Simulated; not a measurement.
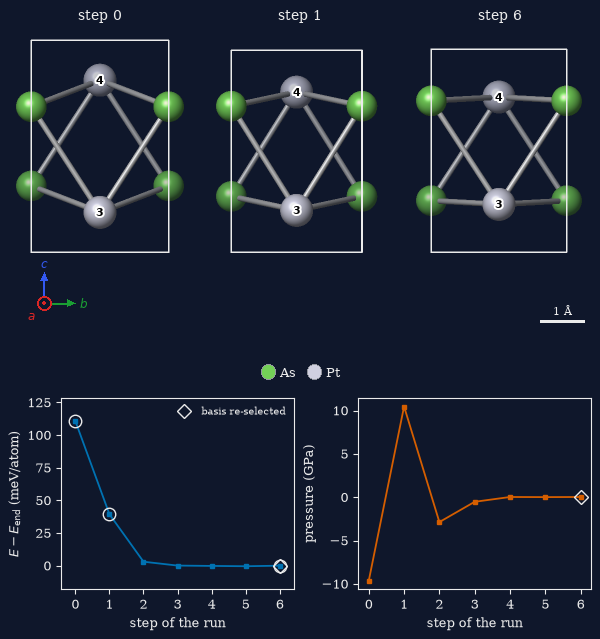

Frames of a relaxation of solid AsPt (built on the AuCd (B19)_51 type) (coarse preliminary run), marked on the history of the run. A ball-and-stick model of the cell of the calculation, seen along the a axis.

Case: AuCd (B19) type (Pmma, No. 51).

Level of theory: DFT PBE, scalar-relativistic, plane waves, PAW.

The input:
```yaml
crystal:
  lattice:
    - [4.7467846409, 0.0, 0.0]
    - [0.0, 3.1412545417, 0.0]
    - [0.0, 0.0, 4.8465070073]
  atoms:
    - { symbol: As, position: [0.75, 0.0, 0.687] }
    - { symbol: As, position: [0.25, 0.0, 0.313] }
    - { symbol: Pt, position: [0.75, 0.5, 0.188] }
    - { symbol: Pt, position: [0.25, 0.5, 0.812] }
basis:
  ecutwfc: 420
kpoints:
  mp_grid: { grid: [4, 6, 4] }
hamiltonian:
  xc: pbe
scf:
  occupations: { method: gaussian, width: 0.1 }
  lower_state_search: "off"
output:
  forces: true
  stress: true
  eigenvalues: true
relax:
  adjacent_minimum: "off"
  f_tol: 0.04
  max_steps: 70
  cell: { stress_tol: 0.4 }
```

Launched with:
```bash
dft run input.yaml --threads 1 --pin off --max-ram 2560MiB --backend cpu --events-out ev --progress --plain --runs-dir out
```

Q: What happens along the run?

A: The largest moves relative to the cell, 0.27 Å, are those of As1 and As2. As1 goes along +c. Largest moves by element: As 0.27 Å, Pt 0.22 Å. The volume changes by −7.8 %, with a 4.747 → 4.637 Å (−2.3 %), b 3.141 → 3.095 Å (−1.5 %), c 4.847 → 4.643 Å (−4.2 %). Some distances before and after: As1–As2 3.852 → 3.309 Å, Pt3–Pt4 2.992 → 3.187 Å, As1–Pt3 2.892 → 2.750 Å, As1–Pt4 2.910 → 2.789 Å. The space group stays Pmma (No. 51). Over 5 accepted moves (6 points after the start) the energy falls by 111 meV per atom. The largest force component goes from 0.86 to 0.013 eV/Å. The pressure goes from −9.64 to 0.02 GPa. At 1 point the geometry stayed and the basis and grid were re-selected for the new cell (energy shift of 0.4 meV per atom at most each time). Cost: 33 s on 1 thread of Intel(R) Xeon(R) Platinum 8375C CPU @ 2.90GHz (Ice Lake), with other jobs on the host, peak memory 0.45 GiB. Energy changes below include the shifts from bases selected anew. From step 0 to 1: As atoms move most (0.17 Å), volume −12.6 %, energy −71.4 meV per atom. From step 1 to 6: Pt atoms move most (0.13 Å), volume +5.5 %, energy −39.4 meV per atom.
